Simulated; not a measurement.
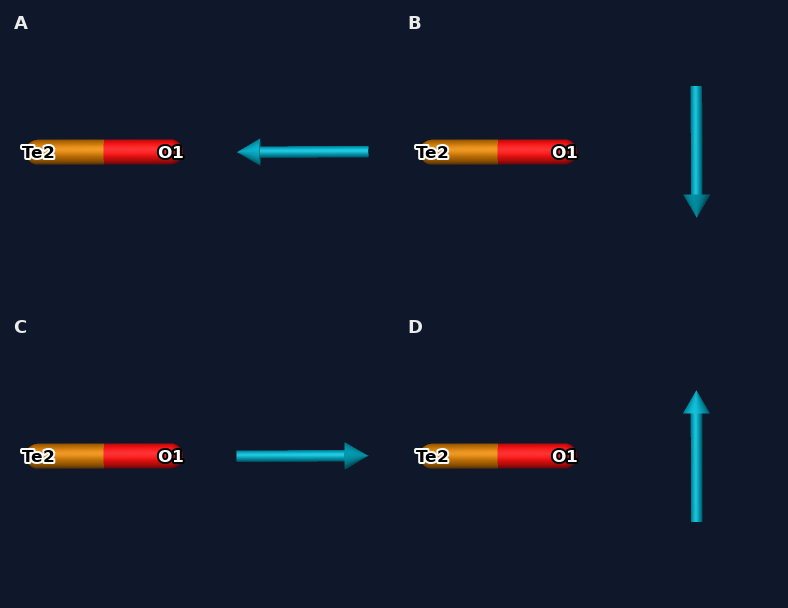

The same molecule four times, each with an arrow. The geometry was computed by an optimisation with PBE0-D4/def2-TZVP. Properties computed with RKS PBE0-D4/def2-TZVP, core potentials on Te.

Which arrow points along the dipole moment, from the negative to the positive end?

A. The dipole moment is 2.91 D; it points from the side of O1 to the side of Te2 (the outermost atoms at the two ends).

The singlet of OTe was imposed, and no run here tests it against higher spins, which may well lie lower.

The PBE0-D4/def2-TZVP vibrational analysis behind this (2 atoms in its input) took 13 s on 2 threads of AMD EPYC 7R13. The host was shared with other jobs. The program was a development build.
